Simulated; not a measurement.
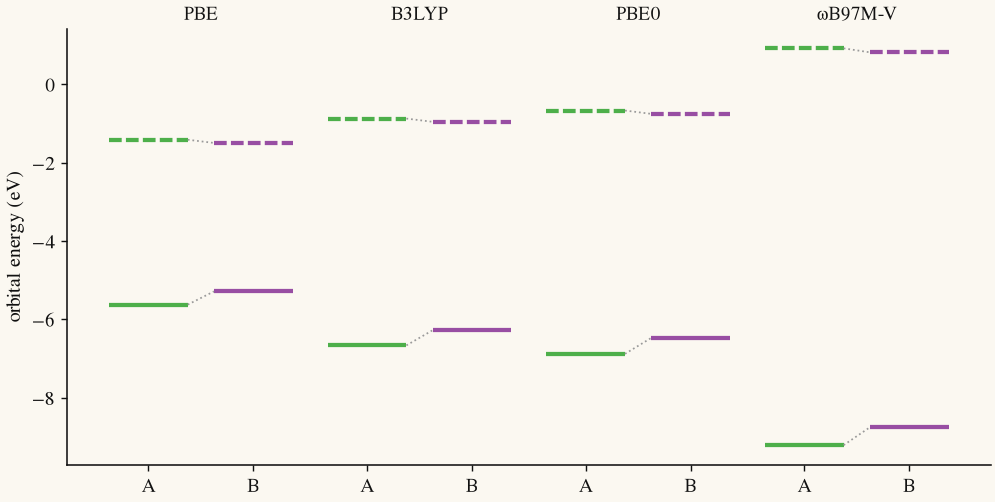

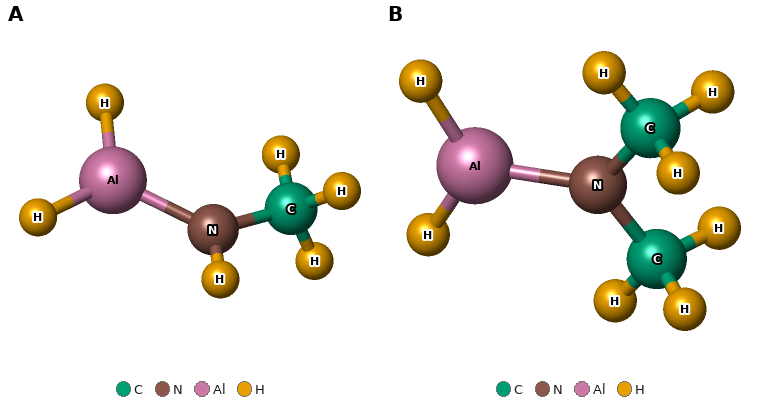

One change: A, CH₆AlN (SMILES C[NH][AlH2]), becomes B, C₂H₈AlN (SMILES C[N](C)[AlH2]). H on N is replaced by CH₃. HOMO (solid) and LUMO (dashed) computed in def2-TZVPP at PBE0-D4/def2-TZVP geometries, both minima by their frequencies, gas phase. Empty levels above zero depend strongly on the basis.

### What does the change do to HOMO and LUMO?

PBE: the HOMO rises by 0.34 eV, the LUMO falls by 0.08 eV, and the separation goes from 4.21 to 3.79 eV. B3LYP: the HOMO rises by 0.39 eV, the LUMO falls by 0.08 eV, and the separation goes from 5.79 to 5.32 eV. PBE0: the HOMO rises by 0.41 eV, the LUMO falls by 0.09 eV, and the separation goes from 6.21 to 5.72 eV. ωB97M-V: the HOMO rises by 0.46 eV, the LUMO falls by 0.10 eV, and the separation goes from 10.13 to 9.57 eV.

### Do the functionals agree on the effect?

They agree on the direction for both levels; the HOMO shift lies between 0.34 and 0.46 eV and the LUMO shift between −0.10 and −0.08 eV, while the separations themselves differ by up to 5.9 eV between functionals.
